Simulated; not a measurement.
# ZrAs3: from a guess to a relaxed structure, part 2 of 3

Where does this trial cell of ZrAs3 go when cell and atoms are let free?

DFT PBE, scalar-relativistic, plane waves, PAW.

### 3 Rough relaxation on the coarse mesh

The input, input.yaml:

```yaml
crystal:
  lattice:
    - [0.0, 3.6581828, 3.6581828]
    - [3.6581828, 0.0, 3.6581828]
    - [3.6581828, 3.6581828, 0.0]
  atoms:
    - { symbol: Zr, position: [0.5, 0.5, 0.5] }
    - { symbol: As, position: [0.25, 0.25, 0.25] }
    - { symbol: As, position: [0.75, 0.75, 0.75] }
    - { symbol: As, position: [0.0, 0.0, 0.0] }
basis:
  ecutwfc: 420
kpoints:
  mp_grid: { grid: [4, 4, 4] }
hamiltonian:
  xc: pbe
scf:
  occupations: { method: gaussian, width: 0.1 }
  lower_state_search: "off"
output:
  forces: true
  stress: true
  eigenvalues: true
relax:
  adjacent_minimum: "off"
  f_tol: 0.04
  max_steps: 70
  cell: { stress_tol: 0.4 }
```

Started as:

```bash
$ dft run input.yaml --threads 1 --pin off --max-ram 2048MiB --backend cpu --events-out ev --progress --plain --runs-dir out
```

Log:

```text
Warning: RAYON_NUM_THREADS=1 ignored (pool sized by the plan → 1); use --threads N
Engine: dft, x86_64-unknown-linux-gnu
Pseudopotentials: kind: paw
Pseudopotential: Zr, paw, valence charge 12, recommended cutoff 420 eV (normal), Zr.paw
Pseudopotential: As, paw, valence charge 15, recommended cutoff 420 eV (normal), As.paw
Functional definition: PBE
  parameter kappa = 0.804
  parameter beta = 0.06672455060314922
  exchange = pbe_x(kappa = kappa, mu = beta*pi^2/3)
  correlation = pbe_c(beta = beta)
Crystal: 4 atoms, lattice volume = 97.910 Å³
Basis set: ecut = 420 eV, 1917 PW (Γ), exchange–correlation on 72×72×72 points (8 copies of the dense FFT grid, shifted against one another)
Bands: 35, of which v1, the nominal top of the filled ones, is band 29 counted from 1 (28 counted from 0)
Symmetry: 48 space group operations
Space group: Fm-3m (ITA 225), of the structure as read, at distance tolerance 4.6e-5 Å
k-points: 8 of 64
Non-local potential: Zr, projectors of the file, l = 0: 3, l = 1: 2, l = 2: 2, l = 3: 2
Non-local potential: As, projectors of the file, l = 0: 2, l = 1: 2, l = 2: 3, l = 3: 1
PAW form: soft (Blöchl's): semilocal exchange-correlation on the pseudo side does not see the compensation charge
PAW one-centre angular grid: Zr, 590 points (default); XC on 64 Gauss nodes
PAW one-centre angular grid: As, 590 points (default); XC on 64 Gauss nodes
Initial density: superposition of atomic densities (neutral atoms: chi_scale 0, normalization atom), corrected by the library's trained network
Initial wavefunctions: pseudopotential atomic-orbital guess
Functional: x = pbe(κ = 0.804, μ = 0.2195149727645171), c = pbe(β = 0.06672455060314922)
SCF iter   1: F=—  HF=-18751.336513 eV  |F-HF|=—  |Δ(HF+E_count)|=         —  Δρ=3.32e-3  dr2=2.04e-2  ethr=1.77e-3  ⟨swp⟩=5.4  Hψ=943  notcnv=0
preconditioner: auto → Kerker (q_TF=auto, 2.493 Å⁻¹)  [metal: Δε(μ)=0.075 eV  Ē_g=6.432 eV  σ=0.100 eV  W_gap=0.38  n_scr=26 (ndim 8)  ℏωp=16.4 eV  f_vac=0.000  D(μ)=5.47/eV (n_scr^D=58)]
SCF iter   2: F=—  HF=-18751.335602 eV  |F-HF|=—  |Δ(HF+E_count)|=   9.11e-4  Δρ=2.02e-3  dr2=7.84e-3  ethr=3.58e-5  ⟨swp⟩=1.0  Hψ=344  notcnv=0
SCF iter   3: F=—  HF=-18751.335192 eV  |F-HF|=—  |Δ(HF+E_count)|=   4.10e-4  Δρ=4.44e-4  dr2=4.02e-4  ethr=1.38e-5  ⟨swp⟩=2.0  Hψ=485  notcnv=0
SCF iter   4: F=—  HF=-18751.334888 eV  |F-HF|=—  |Δ(HF+E_count)|=   3.04e-4  Δρ=2.24e-4  dr2=2.75e-5  ethr=7.05e-7  ⟨swp⟩=2.0  Hψ=494  notcnv=0
SCF iter   5: F=—  HF=-18751.334898 eV  |F-HF|=—  |Δ(HF+E_count)|=   9.74e-6  Δρ=3.80e-5  dr2=1.02e-6  ethr=4.83e-8  ⟨swp⟩=2.0  Hψ=494  notcnv=0
SCF iter   6: F=—  HF=-18751.334897 eV  |F-HF|=—  |Δ(HF+E_count)|=   1.18e-6  Δρ=1.07e-5  dr2=8.68e-8  ethr=1.75e-10  ⟨swp⟩=6.6  Hψ=1255  notcnv=0
SCF iter   7: F=-18751.334897 eV  HF=-18751.334897 eV  |F-HF|=4.33e-8  |Δ(HF+E_count)|=   6.94e-9  Δρ=7.02e-6  dr2=2.83e-8  ethr=1.52e-10  ⟨swp⟩=4.1  Hψ=919  notcnv=0
SCF 1 converged in 7 iterations: F = -18751.334897 eV  dr2 = 2.83e-8
relax step   1: F+E_penalty+E_count = -18751.33489672 eV  Δ(F+E_penalty+E_count) = +0.000e0 eV  max|allowed force component| = 4.337e-19 eV/Å  Δτ_max = 0.0000 Å  P = -13.045 GPa  Ω = 97.910 Å³  (7 SCF iters, dr2 threshold 1.00e-7 eV, accepted)
Crystal: 4 atoms, lattice volume = 83.982 Å³
Basis set: ecut = 420 eV, 1639 PW (Γ), exchange–correlation on 72×72×72 points (8 copies of the dense FFT grid, shifted against one another)
Initial density: handed on by an earlier stage of this run
Initial wavefunctions: those handed on with the density
iter 1 solved again at ethr=1.07e-3 eV; its pass at ethr=3.10e-3 eV (dr2=6.07e-1 eV) is discarded
SCF iter   1: F=—  HF=-18752.302968 eV  |F-HF|=—  |Δ(HF+E_count)|=         —  Δρ=1.50e-2  dr2=6.09e-1  ethr=1.07e-3  ⟨swp⟩=1.0  Hψ=1297  notcnv=0
preconditioner: auto → Kerker (q_TF=auto, 2.558 Å⁻¹)  [metal: Δε(μ)=0.092 eV  Ē_g=7.032 eV  σ=0.100 eV  W_gap=0.48  n_scr=26 (ndim 8)  ℏωp=17.7 eV  f_vac=0.000  D(μ)=6.37/eV (n_scr^D=64)]
SCF iter   2: F=—  HF=-18752.207390 eV  |F-HF|=—  |Δ(HF+E_count)|=   9.56e-2  Δρ=4.09e-3  dr2=3.98e-2  ethr=1.07e-3  ⟨swp⟩=2.1  Hψ=350  notcnv=0
SCF iter   3: F=—  HF=-18752.200846 eV  |F-HF|=—  |Δ(HF+E_count)|=   6.54e-3  Δρ=2.06e-3  dr2=5.59e-3  ethr=6.98e-5  ⟨swp⟩=1.9  Hψ=297  notcnv=0
SCF iter   4: F=—  HF=-18752.200012 eV  |F-HF|=—  |Δ(HF+E_count)|=   8.34e-4  Δρ=6.55e-4  dr2=6.15e-4  ethr=9.80e-6  ⟨swp⟩=2.6  Hψ=493  notcnv=0
SCF iter   5: F=—  HF=-18752.199859 eV  |F-HF|=—  |Δ(HF+E_count)|=   1.53e-4  Δρ=2.01e-4  dr2=5.16e-5  ethr=1.08e-6  ⟨swp⟩=2.0  Hψ=499  notcnv=0
SCF iter   6: F=—  HF=-18752.199861 eV  |F-HF|=—  |Δ(HF+E_count)|=   1.61e-6  Δρ=8.84e-5  dr2=1.92e-5  ethr=9.06e-8  ⟨swp⟩=2.1  Hψ=357  notcnv=0
SCF iter   7: F=—  HF=-18752.199858 eV  |F-HF|=—  |Δ(HF+E_count)|=   2.81e-6  Δρ=2.87e-5  dr2=1.89e-6  ethr=3.37e-8  ⟨swp⟩=1.5  Hψ=284  notcnv=0
SCF iter   8: F=-18752.199858 eV  HF=-18752.199858 eV  |F-HF|=2.90e-8  |Δ(HF+E_count)|=   2.75e-7  Δρ=4.31e-6  dr2=2.19e-8  ethr=7.02e-10  ⟨swp⟩=5.2  Hψ=1058  notcnv=0
SCF 2 converged in 8 iterations: F = -18752.199858 eV  dr2 = 2.19e-8
relax step   2: F+E_penalty+E_count = -18752.19985750 eV  Δ(F+E_penalty+E_count) = -8.650e-1 eV  max|allowed force component| = 1.391e-17 eV/Å  Δτ_max = 0.0000 Å  P = -5.975 GPa  Ω = 83.982 Å³  energy of the carried Pulay correction = +1.696e-3 eV  (8 SCF iters, dr2 threshold 4.00e-7 eV, accepted)
Crystal: 4 atoms, lattice volume = 75.002 Å³
Basis set: ecut = 420 eV, 1459 PW (Γ), exchange–correlation on 72×72×72 points (8 copies of the dense FFT grid, shifted against one another)
iter 1 solved again at ethr=5.29e-4 eV; its pass at ethr=3.10e-3 eV (dr2=3.02e-1 eV) is discarded
SCF iter   1: F=—  HF=-18752.367349 eV  |F-HF|=—  |Δ(HF+E_count)|=         —  Δρ=1.16e-2  dr2=3.03e-1  ethr=5.29e-4  ⟨swp⟩=1.0  Hψ=1285  notcnv=0
preconditioner: auto → Kerker (q_TF=auto, 2.606 Å⁻¹)  [metal: Δε(μ)=0.040 eV  Ē_g=7.692 eV  σ=0.100 eV  W_gap=0.22  n_scr=14 (ndim 8)  ℏωp=18.7 eV  f_vac=0.000  D(μ)=7.93/eV (n_scr^D=112)]
SCF iter   2: F=—  HF=-18752.314785 eV  |F-HF|=—  |Δ(HF+E_count)|=   5.26e-2  Δρ=4.15e-3  dr2=3.85e-2  ethr=5.29e-4  ⟨swp⟩=2.0  Hψ=344  notcnv=0
SCF iter   3: F=—  HF=-18752.306883 eV  |F-HF|=—  |Δ(HF+E_count)|=   7.90e-3  Δρ=1.30e-3  dr2=1.57e-3  ethr=6.75e-5  ⟨swp⟩=1.9  Hψ=307  notcnv=0
SCF iter   4: F=—  HF=-18752.306610 eV  |F-HF|=—  |Δ(HF+E_count)|=   2.73e-4  Δρ=4.78e-4  dr2=1.28e-4  ethr=2.75e-6  ⟨swp⟩=2.0  Hψ=495  notcnv=0  defer=1
SCF iter   5: F=—  HF=-18752.306564 eV  |F-HF|=—  |Δ(HF+E_count)|=   4.68e-5  Δρ=1.65e-4  dr2=1.84e-5  ethr=2.25e-7  ⟨swp⟩=2.0  Hψ=510  notcnv=0  defer=1
SCF iter   6: F=—  HF=-18752.306567 eV  |F-HF|=—  |Δ(HF+E_count)|=   3.66e-6  Δρ=3.29e-5  dr2=9.38e-7  ethr=3.23e-8  ⟨swp⟩=2.4  Hψ=415  notcnv=0  defer=1
SCF iter   7: F=-18752.306567 eV  HF=-18752.306567 eV  |F-HF|=9.57e-8  |Δ(HF+E_count)|=   4.51e-9  Δρ=6.59e-6  dr2=3.49e-8  ethr=7.02e-10  ⟨swp⟩=5.4  Hψ=1053  notcnv=0
SCF 3 converged in 7 iterations: F = -18752.306567 eV  dr2 = 3.49e-8
relax step   3: F+E_penalty+E_count = -18752.30656725 eV  Δ(F+E_penalty+E_count) = -1.067e-1 eV  max|allowed force component| = 1.930e-17 eV/Å  Δτ_max = 0.0000 Å  P = +3.428 GPa  Ω = 75.002 Å³  energy of the carried Pulay correction = +2.935e-3 eV  (7 SCF iters, dr2 threshold 4.00e-7 eV, accepted)
Crystal: 4 atoms, lattice volume = 78.044 Å³
Basis set: ecut = 420 eV, 1471 PW (Γ), exchange–correlation on 72×72×72 points (8 copies of the dense FFT grid, shifted against one another)
iter 1 solved again at ethr=8.57e-5 eV; its pass at ethr=3.10e-3 eV (dr2=4.88e-2 eV) is discarded
SCF iter   1: F=—  HF=-18752.339886 eV  |F-HF|=—  |Δ(HF+E_count)|=         —  Δρ=4.46e-3  dr2=4.89e-2  ethr=8.57e-5  ⟨swp⟩=1.0  Hψ=1274  notcnv=0
preconditioner: auto → Kerker (q_TF=auto, 2.589 Å⁻¹)  [metal: Δε(μ)=0.045 eV  Ē_g=7.616 eV  σ=0.100 eV  W_gap=0.25  n_scr=14 (ndim 8)  ℏωp=18.3 eV  f_vac=0.000  D(μ)=8.08/eV (n_scr^D=112)]
SCF iter   2: F=—  HF=-18752.332248 eV  |F-HF|=—  |Δ(HF+E_count)|=   7.64e-3  Δρ=1.17e-3  dr2=2.99e-3  ethr=8.57e-5  ⟨swp⟩=1.9  Hψ=292  notcnv=0
SCF iter   3: F=—  HF=-18752.331674 eV  |F-HF|=—  |Δ(HF+E_count)|=   5.74e-4  Δρ=4.83e-4  dr2=2.27e-4  ethr=5.24e-6  ⟨swp⟩=2.5  Hψ=409  notcnv=0
SCF iter   4: F=—  HF=-18752.331642 eV  |F-HF|=—  |Δ(HF+E_count)|=   3.18e-5  Δρ=1.86e-4  dr2=2.09e-5  ethr=3.99e-7  ⟨swp⟩=3.0  Hψ=521  notcnv=0
SCF iter   5: F=—  HF=-18752.331638 eV  |F-HF|=—  |Δ(HF+E_count)|=   3.53e-6  Δρ=4.99e-5  dr2=1.53e-6  ethr=3.66e-8  ⟨swp⟩=2.0  Hψ=500  notcnv=0
SCF iter   6: F=-18752.331639 eV  HF=-18752.331639 eV  |F-HF|=2.78e-7  |Δ(HF+E_count)|=   6.31e-7  Δρ=1.10e-5  dr2=1.39e-7  ethr=7.02e-10  ⟨swp⟩=5.2  Hψ=1086  notcnv=0
SCF 4 converged in 6 iterations: F = -18752.331639 eV  dr2 = 1.39e-7
relax step   4: F+E_penalty+E_count = -18752.33163875 eV  Δ(F+E_penalty+E_count) = -2.507e-2 eV  max|allowed force component| = 1.785e-17 eV/Å  Δτ_max = 0.0000 Å  P = -0.599 GPa  Ω = 78.044 Å³  energy of the carried Pulay correction = +2.501e-3 eV  (6 SCF iters, dr2 threshold 4.00e-7 eV, accepted)
Crystal: 4 atoms, lattice volume = 77.537 Å³
iter 1 solved again at ethr=1.96e-6 eV; its pass at ethr=3.10e-3 eV (dr2=1.11e-3 eV) is discarded
SCF iter   1: F=—  HF=-18752.332851 eV  |F-HF|=—  |Δ(HF+E_count)|=         —  Δρ=6.87e-4  dr2=1.14e-3  ethr=1.96e-6  ⟨swp⟩=2.0  Hψ=1058  notcnv=0
preconditioner: auto → Kerker (q_TF=auto, 2.592 Å⁻¹)  [metal: Δε(μ)=0.086 eV  Ē_g=7.606 eV  σ=0.100 eV  W_gap=0.45  n_scr=14 (ndim 8)  ℏωp=18.4 eV  f_vac=0.000  D(μ)=7.59/eV (n_scr^D=112)]
SCF iter   2: F=—  HF=-18752.332665 eV  |F-HF|=—  |Δ(HF+E_count)|=   1.87e-4  Δρ=2.06e-4  dr2=9.54e-5  ethr=1.96e-6  ⟨swp⟩=1.9  Hψ=294  notcnv=0
SCF iter   3: F=—  HF=-18752.332647 eV  |F-HF|=—  |Δ(HF+E_count)|=   1.85e-5  Δρ=7.39e-5  dr2=4.98e-6  ethr=1.67e-7  ⟨swp⟩=2.0  Hψ=301  notcnv=0
SCF iter   4: F=-18752.332646 eV  HF=-18752.332646 eV  |F-HF|=2.17e-7  |Δ(HF+E_count)|=   7.26e-7  Δρ=2.53e-5  dr2=3.72e-7  ethr=7.02e-10  ⟨swp⟩=5.9  Hψ=1232  notcnv=0
SCF 5 converged in 4 iterations: F = -18752.332646 eV  dr2 = 3.72e-7
relax step   5: F+E_penalty+E_count = -18752.33264557 eV  Δ(F+E_penalty+E_count) = -1.007e-3 eV  max|allowed force component| = 1.821e-17 eV/Å  Δτ_max = 0.0000 Å  P = +0.012 GPa  Ω = 77.537 Å³  energy of the carried Pulay correction = +2.572e-3 eV  (4 SCF iters, dr2 threshold 4.00e-7 eV, accepted)
Basis set: ecut = 420 eV, 1459 PW (Γ), exchange–correlation on 64×64×64 points (8 copies of the dense FFT grid, shifted against one another)
Initial wavefunctions: pseudopotential atomic-orbital guess (no wavefunctions were taken with the density)
iter 1 solved again at ethr=1.57e-8 eV; its pass at ethr=3.10e-3 eV (dr2=8.97e-6 eV) is discarded
SCF iter   1: F=—  HF=-18752.330798 eV  |F-HF|=—  |Δ(HF+E_count)|=         —  Δρ=1.19e-4  dr2=2.43e-6  ethr=1.57e-8  ⟨swp⟩=3.0  Hψ=1768  notcnv=0
preconditioner: auto → Kerker (q_TF=auto, 2.592 Å⁻¹)  [metal: Δε(μ)=0.087 eV  Ē_g=7.613 eV  σ=0.100 eV  W_gap=0.45  n_scr=14 (ndim 8)  ℏωp=18.4 eV  f_vac=0.000  D(μ)=7.65/eV (n_scr^D=112)]
SCF iter   2: F=—  HF=-18752.330787 eV  |F-HF|=—  |Δ(HF+E_count)|=   1.03e-5  Δρ=7.96e-5  dr2=2.26e-6  ethr=4.25e-9  ⟨swp⟩=2.0  Hψ=499  notcnv=0
SCF iter   3: F=—  HF=-18752.330788 eV  |F-HF|=—  |Δ(HF+E_count)|=   3.30e-7  Δρ=3.76e-5  dr2=4.59e-7  ethr=3.96e-9  ⟨swp⟩=1.8  Hψ=289  notcnv=0
SCF iter   4: F=—  HF=-18752.330788 eV  |F-HF|=—  |Δ(HF+E_count)|=   9.50e-8  Δρ=5.87e-6  dr2=2.00e-8  ethr=8.04e-10  ⟨swp⟩=2.5  Hψ=443  notcnv=0
SCF iter   5: F=-18752.330788 eV  HF=-18752.330788 eV  |F-HF|=7.75e-10  |Δ(HF+E_count)|=   4.20e-9  Δρ=1.32e-6  dr2=1.02e-9  ethr=4.49e-12  ⟨swp⟩=2.9  Hψ=1093  notcnv=0
SCF 6 converged in 5 iterations: F = -18752.330788 eV  dr2 = 1.02e-9
relax step   6: F+E_penalty+E_count = -18752.33078759 eV  Δ(F+E_penalty+E_count) = +1.858e-3 eV  max|allowed force component| = 1.807e-17 eV/Å  Δτ_max = 0.0000 Å  P = +0.003 GPa  Ω = 77.537 Å³  stress off target by 2.63e-3 GPa  SCF on the basis re-selected at this cell (its energy is not comparable with the rows above)  (5 SCF iters)
basis re-selected at this cell: Δ(F+E_penalty+E_count) = +1.858e-3 eV, ΔP = -0.009 GPa vs the last step (what re-selecting the basis moved, of the pressure what is left beyond the Pulay correction that the steps carried, after the strain that the cell walked since its last selection, with what the two solves' SCF thresholds leave and, on support functions, any second-order correction that the steps lacked; it is no measure of the basis error at this ecutwfc). The dense FFT grid was sized anew with the basis: this SCF ran on 32×32×32 points, the steps before it on 36×36×36, so part of this shift can come from that change (see relax.cell in the input reference). This SCF's stress stands 2.63e-3 GPa from its target on what of the cell is left free (relax.cell.stress_tol is 4.00e-1 GPa) and its largest allowed force component is 1.81e-17 eV/Å (relax.f_tol is 4.00e-2 eV/Å): within both
SCF converged after 5 iterations
Free energy (F): -18752.330788 eV
Harris-Foulkes:  -18752.330788 eV  (|F-HF|=7.75e-10)
Internal energy: -18752.292524 eV  (E = F + TS)
E sigma→0 (E₀):  -18752.311656 eV
Entropy (-TS):   -0.038264 eV (-9.566 meV/atom)
Fermi energy:    13.575823 eV
--- Per-component energies (eV) ---
  E_band       = -667.306277
  E_kinetic    = 640.903572
  E_local      = -5011.991974  (includes V_loc(G=0)·N_el)
  E_nonlocal   = -1932.100176
  E_hartree    = 2723.637041
  E_xc         = -400.293785
  E_vxc        = -429.992766  (∫ρ·V_xc dr)
  E_paw        = -8457.756322  (= ΣΔE_a)
  E_vpaw       = 618.598497  (= ΣTr[D̂ρ^β])
  E_aug_tail   = 0.000048  (compensation charges beyond the density's cutoff)
  E_ewald      = -6314.690929
  E_smearing   = -0.038264  (= −TS)
  E_closure    = 0.000000  (closes the sum)
  Σ components = -18752.330788   (vs F -18752.330788, Δ=0.00e0)
--- Forces (eV/Å), atoms counted from 1 ---
  atom   1  Zr    -0.00000000     0.00000000    -0.00000000
  atom   2  As     0.00000000     0.00000000     0.00000000
  atom   3  As    -0.00000000    -0.00000000    -0.00000000
  atom   4  As     0.00000000    -0.00000000     0.00000000
  max |Σ_I F_I| component: 5.78e-19 eV/Å
--- Stress (GPa, compression-positive) ---
        0.002629      -0.000000       0.000000
       -0.000000       0.002629      -0.000000
        0.000000      -0.000000       0.002629
  P = ⅓ Tr σ = 0.0026 GPa (0.026 kbar)
--- Band table (eV; the first three rows and the last of 8) ---
  k-point 0: bands = ["-35.7613", "-22.8968", "-22.8968", "-22.8968", "-22.8967", "-22.8967", "-22.0013", "-22.0013", "-22.0013", "-21.9998", "-21.9998", "-21.9945", "-21.9945", "-21.9945", "-21.9852", "-21.9852", "-13.7900", "-13.7900", "-13.7900", "-0.5833", "4.5633", "5.7705", "9.2838", "9.2838", "9.2838", "10.6542", "10.6542", "10.6542", "13.4001", "13.4001", "14.7716", "14.7716", "14.7716", "18.0453", "18.0453"]
  k-point 1: bands = ["-35.7610", "-22.8968", "-22.8968", "-22.8967", "-22.8967", "-22.8967", "-22.0001", "-22.0001", "-21.9995", "-21.9977", "-21.9977", "-21.9957", "-21.9954", "-21.9954", "-21.9874", "-21.9874", "-13.8055", "-13.7919", "-13.7919", "-0.0310", "3.6391", "4.9307", "8.9921", "8.9921", "9.8705", "10.7797", "10.7797", "12.7394", "13.6438", "13.8741", "13.8741", "14.9795", "14.9795", "18.1327", "18.3719"]
  k-point 2: bands = ["-35.7606", "-22.8968", "-22.8968", "-22.8967", "-22.8967", "-22.8967", "-21.9977", "-21.9977", "-21.9975", "-21.9975", "-21.9974", "-21.9971", "-21.9926", "-21.9926", "-21.9925", "-21.9925", "-13.8210", "-13.7939", "-13.7939", "1.0787", "2.0956", "4.5464", "8.6719", "8.6719", "10.0721", "11.4108", "11.4108", "12.9945", "12.9945", "13.7482", "15.4538", "16.4164", "16.4164", "16.6128", "19.3290"]
  k-point 7: bands = ["-35.7604", "-22.8968", "-22.8967", "-22.8967", "-22.8966", "-22.8966", "-21.9997", "-21.9984", "-21.9974", "-21.9974", "-21.9966", "-21.9966", "-21.9960", "-21.9953", "-21.9886", "-21.9886", "-13.8104", "-13.8104", "-13.8006", "2.0025", "2.5694", "2.5694", "7.2866", "9.9699", "9.9699", "11.5280", "12.7907", "13.0342", "14.5818", "14.5818", "14.7440", "14.9008", "16.5470", "17.4637", "17.4637"]
--- Relaxed structure (5 steps of the walk, 5 accepted, 1 SCFs on fresh bases) ---
  F+E_penalty+E_count = -18752.33078759 eV   max|allowed force component| = 1.807e-17 eV/Å   (the final SCF, on the basis selected at the relaxed cell)
  cell:  # Å, volume = 77.5374 Å³
    - [-1.1018742075203538e-33, 3.3844938835085836, 3.3844938835085836]
    - [3.3844938835085836, -7.388289393631779e-34, 3.3844938835085836]
    - [3.3844938835085836, 3.3844938835085836, -7.0698286956426305e-34]
  atoms:
    - { symbol: Zr, position: [0.5000000000000001, 0.5000000000000001, 0.5000000000000001] }
    - { symbol: As, position: [0.25000000000000006, 0.25000000000000006, 0.25000000000000006] }
    - { symbol: As, position: [0.75, 0.75, 0.75] }
    - { symbol: As, position: [5.125259157529113e-35, -6.935005839360083e-35, -1.392228182436018e-35] }
```

Run time: 5.2 s. Hardware: 1 thread of AMD EPYC 9R45 (Zen 5), shared host; peak memory 0.43 GiB.

Relaxation path:

| step | energy from step 1 (eV/cell) | largest force component (eV/Å) | pressure (GPa) | volume (Å³) |
| --- | --- | --- | --- | --- |
| 1 | 0.0000 | 0.0000 | -13.04 | 97.91 |
| 2 | -0.8650 | 0.0000 | -5.97 | 83.98 |
| 3 | -0.9717 | 0.0000 | 3.43 | 75.00 |
| 4 | -0.9967 | 0.0000 | -0.60 | 78.04 |
| 5 | -0.9977 | 0.0000 | 0.01 | 77.54 |
| 6 | -0.9959 | 0.0000 | 0.00 | 77.54 |

Step 1 is the start. Step 6 repeats the geometry before it on a plane-wave basis chosen anew for that cell, so its energy need not be comparable with the rows above.

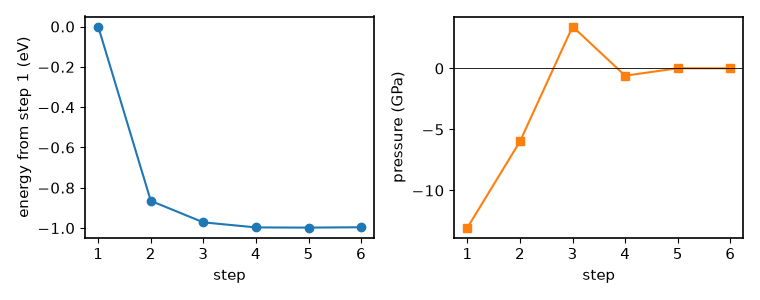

Energy and pressure along the relaxation.

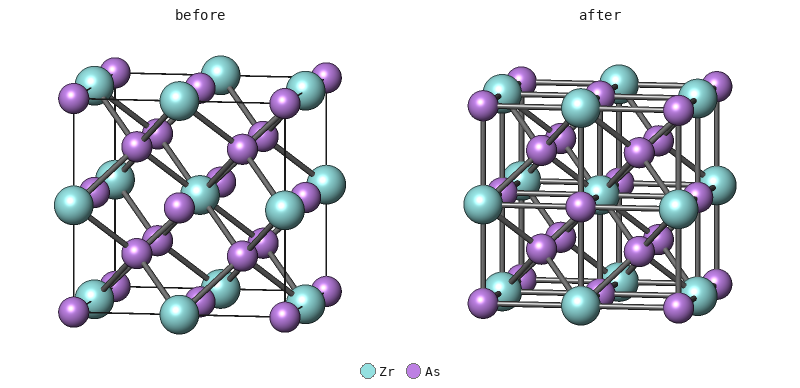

The structure before (left) and after (right) the relaxation, drawn at the same scale.

Lengths and angles in the start's conventional setting:

|  | before | after | change |
| --- | --- | --- | --- |
| a (Å) | 7.316 | 6.769 | -7.5 % |
| b (Å) | 7.316 | 6.769 | -7.5 % |
| c (Å) | 7.316 | 6.769 | -7.5 % |
| volume (Å³/atom) | 24.48 | 19.38 | -20.8 % |
| shortest distance (Å) | 3.168 | 2.931 | -7.5 % |
| space group (0.01 Å) | Fm-3m | Fm-3m | same |

The run keeps the 48 symmetry operations of the start, so it could not have lowered the symmetry.

(Continued in part 3 of 3.)
